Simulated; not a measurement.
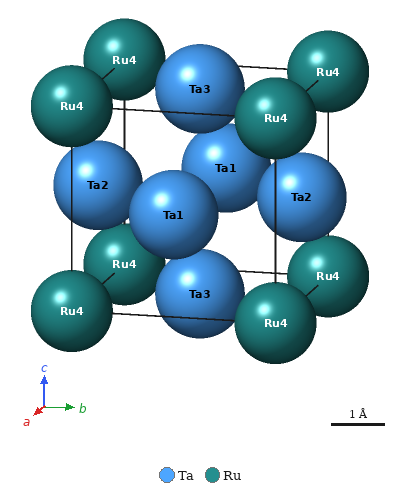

Fig. 1: The input geometry (spheres-only view of the cell of the calculation, seen slightly off an axis; atoms are numbered from 1 in the order of the input).

Ta3Ru: geometry relaxation (part 1 of 2)

System: Ta3Ru (Pm-3m, 4 atoms in the cell).
Method: DFT r2SCAN, scalar-relativistic, plane waves, PAW, no spin polarisation.

The structure was made by swapping elements on the sites of another compound; it need not be a known phase. It belongs to a series of runs on one base structure; here: Cu3Au (L1_2) type (Pm-3m, No. 221). Figures and captions count atoms from 1; the log counts them from 0 in places.

Input
```yaml
crystal:
  lattice:
    - [4.0406917008, 0.0, 0.0]
    - [0.0, 4.0406917008, 0.0]
    - [0.0, 0.0, 4.0406917008]
  atoms:
    - { symbol: Ta, position: [0.0, 0.5, 0.5] }
    - { symbol: Ta, position: [0.5, 0.0, 0.5] }
    - { symbol: Ta, position: [0.5, 0.5, 0.0] }
    - { symbol: Ru, position: [0.0, 0.0, 0.0] }
basis:
  ecutwfc: 500
kpoints:
  mp_grid: { grid: [4, 4, 4] }
hamiltonian:
  xc: r2scan
scf:
  occupations: { method: gaussian, width: 0.1 }
  lower_state_search: "off"
output:
  forces: true
  stress: true
  eigenvalues: true
relax:
  adjacent_minimum: "off"
  f_tol: 0.04
  max_steps: 70
  cell: { stress_tol: 0.4 }
```

Machine: 1 thread of Arm Neoverse V2, 24 GiB of memory available, shared host.

Launched with:
```bash
dft run input.yaml --threads 1 --pin off --max-ram 3072MiB --backend cpu --events-out ev --progress --plain --runs-dir out
```

Output
```
Engine: dft, aarch64-unknown-linux-gnu
Pseudopotentials: kind: paw
Pseudopotential: Ta, paw, valence charge 13, recommended cutoff 500 eV (meta_gga), Ta.paw
Pseudopotential: Ru, paw, valence charge 16, recommended cutoff 500 eV (meta_gga), Ru.paw
Functional definition: r2SCAN
  parameter k0 = 0.174
  parameter k1 = 0.065
  parameter a1 = 4.9479
  exchange = r2scan_x(k0 = k0, k1 = k1, a1 = a1)
  correlation = r2scan_c
Crystal: 4 atoms, lattice volume = 65.973 Å³
Basis set: ecut = 500 eV, 1743 PW (Γ), exchange–correlation on 120×120×120 points (64 copies of the dense FFT grid, shifted against one another)
Bands: 33, of which v1, the nominal top of the filled ones, is band 28 counted from 1 (27 counted from 0)
Symmetry: 48 space group operations
Space group: Pm-3m (ITA 221), of the structure as read, at distance tolerance 4.0e-5 Å
k-points: 10 of 64
Non-local potential: Ta, projectors of the file, l = 0: 3, l = 1: 2, l = 2: 2, l = 3: 1
Non-local potential: Ru, projectors of the file, l = 0: 3, l = 1: 2, l = 2: 2, l = 3: 1
PAW form: soft (Blöchl's): semilocal exchange-correlation on the pseudo side does not see the compensation charge
PAW frozen core: Ta, regenerated for the run's functional (the file was generated under x = pbe(κ = 0.804, μ = 0.2195149727645171), c = pbe(β = 0.06672455060314922))
PAW frozen core: Ru, regenerated for the run's functional (the file was generated under x = pbe(κ = 0.804, μ = 0.2195149727645171), c = pbe(β = 0.06672455060314922))
PAW one-centre angular grid: Ta, 590 points (default); XC on 160 Gauss nodes
PAW one-centre angular grid: Ru, 590 points (default); XC on 160 Gauss nodes
Initial density: superposition of atomic densities (neutral atoms: chi_scale 0, normalization atom), corrected by the library's trained network
Initial wavefunctions: pseudopotential atomic-orbital guess
Functional: x = r2scan, c = r2scan; τ floored in thin density (d = 2e-4 eV/Å³)
SCF iter   1: F=-35722.978916 eV  HF=-35723.029981 eV  |F-HF|=5.11e-2  |Δ(HF+E_count)|=         —  Δρ=1.26e-2  dr2=1.39e-1  dr2_τ=8.24e-2  ethr=1.77e-3  ⟨swp⟩=4.7  Hψ=1177  notcnv=0
preconditioner: auto → Kerker (q_TF=auto, 2.647 Å⁻¹)  [metal: Δε(μ)=0.088 eV  Ē_g=4.488 eV  σ=0.100 eV  W_gap=0.43  n_scr=18 (ndim 8)  ℏωp=21.9 eV  f_vac=0.000  D(μ)=6.42/eV (n_scr^D=80)]
SCF iter   2: F=-35723.024203 eV  HF=-35723.099180 eV  |F-HF|=7.50e-2  |Δ(HF+E_count)|=   6.92e-2  Δρ=9.32e-3  dr2=9.50e-2  dr2_τ=1.54e-2  ethr=2.53e-4  ⟨swp⟩=2.0  Hψ=604  notcnv=0  defer=7
SCF iter   3: F=-35723.094219 eV  HF=-35723.092445 eV  |F-HF|=1.77e-3  |Δ(HF+E_count)|=   6.74e-3  Δρ=4.22e-3  dr2=5.36e-3  dr2_τ=6.84e-4  ethr=1.73e-4  ⟨swp⟩=1.9  Hψ=409  notcnv=0  defer=7
SCF iter   4: F=-35723.094481 eV  HF=-35723.094495 eV  |F-HF|=1.38e-5  |Δ(HF+E_count)|=   2.05e-3  Δρ=1.67e-3  dr2=1.07e-3  dr2_τ=1.71e-4  ethr=9.74e-6  ⟨swp⟩=2.2  Hψ=556  notcnv=0  defer=7
SCF iter   5: F=-35723.094686 eV  HF=-35723.094780 eV  |F-HF|=9.34e-5  |Δ(HF+E_count)|=   2.85e-4  Δρ=2.85e-4  dr2=1.15e-4  dr2_τ=2.83e-6  ethr=1.95e-6  ⟨swp⟩=2.7  Hψ=561  notcnv=0  defer=7
SCF iter   6: F=-35723.094737 eV  HF=-35723.094768 eV  |F-HF|=3.09e-5  |Δ(HF+E_count)|=   1.15e-5  Δρ=1.71e-4  dr2=3.48e-5  dr2_τ=2.05e-6  ethr=2.09e-7  ⟨swp⟩=2.0  Hψ=457  notcnv=0  defer=7
SCF iter   7: F=-35723.094774 eV  HF=-35723.094775 eV  |F-HF|=5.68e-7  |Δ(HF+E_count)|=   6.47e-6  Δρ=2.69e-5  dr2=7.11e-7  dr2_τ=2.45e-8  ethr=6.32e-8  ⟨swp⟩=1.9  Hψ=371  notcnv=0  defer=7
SCF iter   8: F=-35723.094775 eV  HF=-35723.094775 eV  |F-HF|=1.49e-8  |Δ(HF+E_count)|=   9.04e-8  Δρ=5.53e-6  dr2=2.40e-8  dr2_τ=5.21e-10  ethr=1.82e-10  ⟨swp⟩=7.3  Hψ=1383  notcnv=0
SCF 1 converged in 8 iterations: F = -35723.094775 eV  dr2 = 2.40e-8
  greatest PAW one-centre occupation: 0.998 electrons in one spin orbital (limit 2), on the Ta atom at site 0 (counted from 0), in its partial waves of l = 0
relax step   1: F+E_penalty+E_count = -35723.09477472 eV  Δ(F+E_penalty+E_count) = +0.000e0 eV  max|allowed force component| = 1.880e-29 eV/Å  Δτ_max = 0.0000 Å  P = +11.244 GPa  Ω = 65.973 Å³  (8 SCF iters, dr2 threshold 1.00e-7 eV, accepted)
Crystal: 4 atoms, lattice volume = 76.100 Å³
Basis set: ecut = 500 eV, 1935 PW (Γ), exchange–correlation on 120×120×120 points (64 copies of the dense FFT grid, shifted against one another)
Initial density: handed on by an earlier stage of this run
Initial wavefunctions: those handed on with the density
SCF iter   1: F=-35717.745236 eV  HF=-35721.554615 eV  |F-HF|=3.81e0  |Δ(HF+E_count)|=         —  Δρ=5.82e-2  dr2=5.83e0  dr2_τ=1.22e0  ethr=3.10e-3  ⟨swp⟩=9.6  Hψ=1540  notcnv=0
preconditioner: auto → Kerker (q_TF=auto, 2.585 Å⁻¹)  [metal: Δε(μ)=0.068 eV  Ē_g=3.988 eV  σ=0.100 eV  W_gap=0.37  n_scr=26 (ndim 8)  ℏωp=20.4 eV  f_vac=0.000  D(μ)=7.63/eV (n_scr^D=92)]
SCF iter   2: F=-35718.045372 eV  HF=-35723.139960 eV  |F-HF|=5.09e0  |Δ(HF+E_count)|=    1.59e0  Δρ=6.35e-2  dr2=5.72e0  dr2_τ=8.99e-1  ethr=3.10e-3  ⟨swp⟩=2.8  Hψ=749  notcnv=0  defer=8
preconditioner: auto → Resta (q_TF=auto, 2.585 Å⁻¹)  ε∞=28.7  [insulator: Δε(μ)=0.161 eV  Ē_g=3.878 eV  σ=0.100 eV  W_gap=0.74  n_scr=26 (ndim 8)  ℏωp=20.4 eV  f_vac=0.000  D(μ)=4.65/eV (n_scr^D=56)  ε∞_Penn≈28.7]
SCF iter   3: F=-35722.680240 eV  HF=-35722.757799 eV  |F-HF|=7.76e-2  |Δ(HF+E_count)|=   3.82e-1  Δρ=1.24e-2  dr2=1.14e-1  dr2_τ=3.64e-3  ethr=3.10e-3  ⟨swp⟩=2.0  Hψ=499  notcnv=0  defer=7
SCF iter   4: F=-35722.712452 eV  HF=-35722.752381 eV  |F-HF|=3.99e-2  |Δ(HF+E_count)|=   5.42e-3  Δρ=7.24e-3  dr2=4.85e-2  dr2_τ=6.65e-3  ethr=2.07e-4  ⟨swp⟩=2.1  Hψ=706  notcnv=0  defer=7
SCF iter   5: F=-35722.743320 eV  HF=-35722.748058 eV  |F-HF|=4.74e-3  |Δ(HF+E_count)|=   4.32e-3  Δρ=2.66e-3  dr2=5.97e-3  dr2_τ=1.03e-4  ethr=8.81e-5  ⟨swp⟩=1.4  Hψ=373  notcnv=0  defer=7
SCF iter   6: F=-35722.747002 eV  HF=-35722.747328 eV  |F-HF|=3.26e-4  |Δ(HF+E_count)|=   7.30e-4  Δρ=8.31e-4  dr2=4.59e-4  dr2_τ=2.03e-5  ethr=1.09e-5  ⟨swp⟩=1.8  Hψ=459  notcnv=0  defer=7
SCF iter   7: F=-35722.747231 eV  HF=-35722.747245 eV  |F-HF|=1.38e-5  |Δ(HF+E_count)|=   8.32e-5  Δρ=1.36e-4  dr2=2.35e-5  dr2_τ=7.21e-7  ethr=8.35e-7  ⟨swp⟩=2.0  Hψ=600  notcnv=0  defer=7
SCF iter   8: F=-35722.747246 eV  HF=-35722.747246 eV  |F-HF|=2.59e-7  |Δ(HF+E_count)|=   1.36e-6  Δρ=3.39e-5  dr2=7.32e-7  dr2_τ=6.40e-8  ethr=4.28e-8  ⟨swp⟩=2.0  Hψ=464  notcnv=0  defer=7
SCF iter   9: F=-35722.747246 eV  HF=-35722.747246 eV  |F-HF|=1.07e-8  |Δ(HF+E_count)|=   3.22e-9  Δρ=6.11e-6  dr2=2.67e-8  dr2_τ=1.88e-9  ethr=7.27e-10  ⟨swp⟩=7.5  Hψ=1508  notcnv=0
SCF 2 converged in 9 iterations: F = -35722.747246 eV  dr2 = 2.67e-8
  greatest PAW one-centre occupation: 0.998 electrons in one spin orbital (limit 2), on the Ta atom at site 2 (counted from 0), in its partial waves of l = 0
relax step   2: F+E_penalty+E_count = -35722.74724619 eV  Δ(F+E_penalty+E_count) = +3.475e-1 eV  max|allowed force component| = 4.404e-29 eV/Å  Δτ_max = 0.0000 Å  P = -18.425 GPa  Ω = 76.100 Å³  energy of the carried Pulay correction = -4.170e-3 eV  (9 SCF iters, dr2 threshold 4.00e-7 eV, rejected (line search))
Crystal: 4 atoms, lattice volume = 69.476 Å³
Basis set: ecut = 500 eV, 1791 PW (Γ), exchange–correlation on 120×120×120 points (64 copies of the dense FFT grid, shifted against one another)
iter 1 solved again at ethr=3.10e-3 eV; its pass at ethr=3.10e-3 eV (dr2=1.70e0 eV) is discarded
SCF iter   1: F=-35721.734907 eV  HF=-35722.789409 eV  |F-HF|=1.05e0  |Δ(HF+E_count)|=         —  Δρ=3.23e-2  dr2=1.70e0  dr2_τ=4.41e-1  ethr=3.10e-3  ⟨swp⟩=1.0  Hψ=1780  notcnv=0
preconditioner: auto → Kerker (q_TF=auto, 2.624 Å⁻¹)  [metal: Δε(μ)=0.156 eV  Ē_g=4.213 eV  σ=0.100 eV  W_gap=0.49  n_scr=18 (ndim 8)  ℏωp=21.4 eV  f_vac=0.000  D(μ)=5.86/eV (n_scr^D=80)]
SCF iter   2: F=-35722.391520 eV  HF=-35723.267909 eV  |F-HF|=8.76e-1  |Δ(HF+E_count)|=   4.79e-1  Δρ=2.89e-2  dr2=1.00e0  dr2_τ=2.06e-1  ethr=3.09e-3  ⟨swp⟩=2.2  Hψ=576  notcnv=0  defer=1
SCF iter   3: F=-35723.190987 eV  HF=-35723.192000 eV  |F-HF|=1.01e-3  |Δ(HF+E_count)|=   7.59e-2  Δρ=3.48e-3  dr2=6.55e-3  dr2_τ=6.54e-4  ethr=1.83e-3  ⟨swp⟩=1.9  Hψ=493  notcnv=0  defer=6
SCF iter   4: F=-35723.191013 eV  HF=-35723.192584 eV  |F-HF|=1.57e-3  |Δ(HF+E_count)|=   5.83e-4  Δρ=9.42e-4  dr2=1.89e-3  dr2_τ=1.89e-4  ethr=1.19e-5  ⟨swp⟩=2.0  Hψ=642  notcnv=0  defer=6
SCF iter   5: F=-35723.192031 eV  HF=-35723.192342 eV  |F-HF|=3.10e-4  |Δ(HF+E_count)|=   2.42e-4  Δρ=4.74e-4  dr2=3.81e-4  dr2_τ=1.53e-5  ethr=3.44e-6  ⟨swp⟩=1.6  Hψ=394  notcnv=0  defer=6
SCF iter   6: F=-35723.192304 eV  HF=-35723.192323 eV  |F-HF|=1.89e-5  |Δ(HF+E_count)|=   1.84e-5  Δρ=1.48e-4  dr2=2.39e-5  dr2_τ=1.57e-6  ethr=6.93e-7  ⟨swp⟩=2.0  Hψ=425  notcnv=0  defer=6
SCF iter   7: F=-35723.192316 eV  HF=-35723.192316 eV  |F-HF|=1.54e-7  |Δ(HF+E_count)|=   7.53e-6  Δρ=1.99e-5  dr2=3.58e-7  dr2_τ=9.73e-9  ethr=4.35e-8  ⟨swp⟩=2.0  Hψ=609  notcnv=0  defer=6
SCF iter   8: F=-35723.192322 eV  HF=-35723.192322 eV  |F-HF|=3.35e-9  |Δ(HF+E_count)|=   6.43e-6  Δρ=3.44e-6  dr2=5.47e-9  dr2_τ=8.64e-10  ethr=6.50e-10  ⟨swp⟩=2.0  Hψ=439  notcnv=0  defer=6
SCF iter   9: F=-35723.192322 eV  HF=-35723.192322 eV  |F-HF|=2.33e-10  |Δ(HF+E_count)|=   3.65e-9  Δρ=6.90e-7  dr2=4.39e-10  dr2_τ=3.42e-11  ethr=4.65e-12  ⟨swp⟩=8.0  Hψ=1434  notcnv=0
SCF 3 converged in 9 iterations: F = -35723.192322 eV  dr2 = 4.39e-10
relax step   3: F+E_penalty+E_count = -35723.19232219 eV  Δ(F+E_penalty+E_count) = -9.755e-2 eV  max|allowed force component| = 2.380e-29 eV/Å  Δτ_max = 0.0000 Å  P = -1.624 GPa  Ω = 69.476 Å³  energy of the carried Pulay correction = -1.513e-3 eV  (9 SCF iters, accepted)
Crystal: 4 atoms, lattice volume = 68.996 Å³
iter 1 solved again at ethr=2.07e-5 eV; its pass at ethr=3.10e-3 eV (dr2=1.14e-2 eV) is discarded
SCF iter   1: F=-35723.185412 eV  HF=-35723.192182 eV  |F-HF|=6.77e-3  |Δ(HF+E_count)|=         —  Δρ=2.65e-3  dr2=1.12e-2  dr2_τ=2.79e-3  ethr=2.07e-5  ⟨swp⟩=2.0  Hψ=1390  notcnv=0
preconditioner: auto → Kerker (q_TF=auto, 2.627 Å⁻¹)  [metal: Δε(μ)=0.072 eV  Ē_g=4.311 eV  σ=0.100 eV  W_gap=0.36  n_scr=18 (ndim 8)  ℏωp=21.4 eV  f_vac=0.000  D(μ)=8.47/eV (n_scr^D=122)]
SCF iter   2: F=-35723.189135 eV  HF=-35723.195598 eV  |F-HF|=6.46e-3  |Δ(HF+E_count)|=   3.42e-3  Δρ=2.48e-3  dr2=7.38e-3  dr2_τ=1.46e-3  ethr=2.04e-5  ⟨swp⟩=2.0  Hψ=470  notcnv=0
SCF iter   3: F=-35723.195039 eV  HF=-35723.195053 eV  |F-HF|=1.38e-5  |Δ(HF+E_count)|=   5.45e-4  Δρ=3.08e-4  dr2=5.41e-5  dr2_τ=5.20e-6  ethr=1.34e-5  ⟨swp⟩=2.0  Hψ=411  notcnv=0
SCF iter   4: F=-35723.195032 eV  HF=-35723.195056 eV  |F-HF|=2.34e-5  |Δ(HF+E_count)|=   2.44e-6  Δρ=1.20e-4  dr2=2.70e-5  dr2_τ=2.48e-6  ethr=9.83e-8  ⟨swp⟩=2.0  Hψ=565  notcnv=0
SCF iter   5: F=-35723.195053 eV  HF=-35723.195054 eV  |F-HF|=1.47e-6  |Δ(HF+E_count)|=   1.73e-6  Δρ=3.65e-5  dr2=1.84e-6  dr2_τ=8.46e-8  ethr=4.92e-8  ⟨swp⟩=1.3  Hψ=336  notcnv=0
SCF iter   6: F=-35723.195054 eV  HF=-35723.195054 eV  |F-HF|=1.92e-7  |Δ(HF+E_count)|=   6.09e-8  Δρ=1.38e-5  dr2=2.26e-7  dr2_τ=1.34e-8  ethr=7.27e-10  ⟨swp⟩=5.2  Hψ=1194  notcnv=0
SCF 4 converged in 6 iterations: F = -35723.195054 eV  dr2 = 2.26e-7
relax step   4: F+E_penalty+E_count = -35723.19505373 eV  Δ(F+E_penalty+E_count) = -2.732e-3 eV  max|allowed force component| = 7.494e-30 eV/Å  Δτ_max = 0.0000 Å  P = -0.055 GPa  Ω = 68.996 Å³  energy of the carried Pulay correction = -1.310e-3 eV  (6 SCF iters, dr2 threshold 4.00e-7 eV, accepted)
Initial wavefunctions: pseudopotential atomic-orbital guess (no wavefunctions were taken with the density)
iter 1 solved again at ethr=1.16e-7 eV; its pass at ethr=3.10e-3 eV (dr2=6.37e-5 eV) is discarded
```

Time and hardware: the r2SCAN cell relaxation behind this (4 atoms in its input) took 17 s of wall time on one thread of Arm Neoverse V2. The machine was shared, so the time is rough. The program was a development build.
